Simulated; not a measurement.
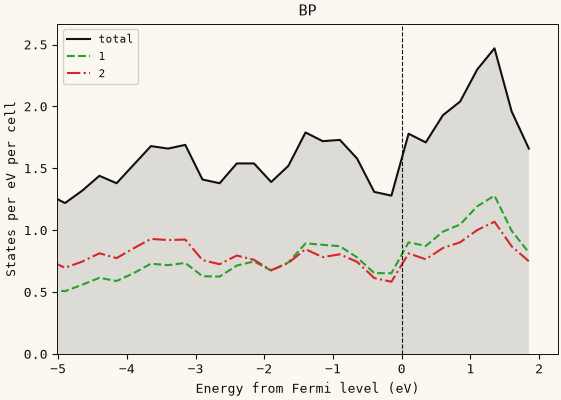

Density of states. Energies are counted from the Fermi level. The partial curves are projected on Löwdin-orthogonalised atomic shells.

Calculation on BP (amorphous cell), 4 atoms in the cell.

Level of theory: DFT with BLYP, PAW plane waves, no spin polarisation, 5×5×5 k mesh, 420 eV cutoff, Fermi-Dirac smearing of 0.1 eV.

The numbered curves are projections. Which is which? The candidates: B, P.

Answer. 1 is B; 2 is P.

What is the density of states at the Fermi level?

Answer. It is a metal. The density of states at the Fermi level is about 1.5 per eV and cell (mean within 0.25 eV), or 0.38 per atom.

The atoms aren't at rest in this cell (largest force 1.4 eV/Å), so the relaxed material can differ.

Cost: the run behind this (4 atoms in its input, 3 SCF iterations) took 22 s (wall time) on 2 threads (processor not recorded). The program was a development build.
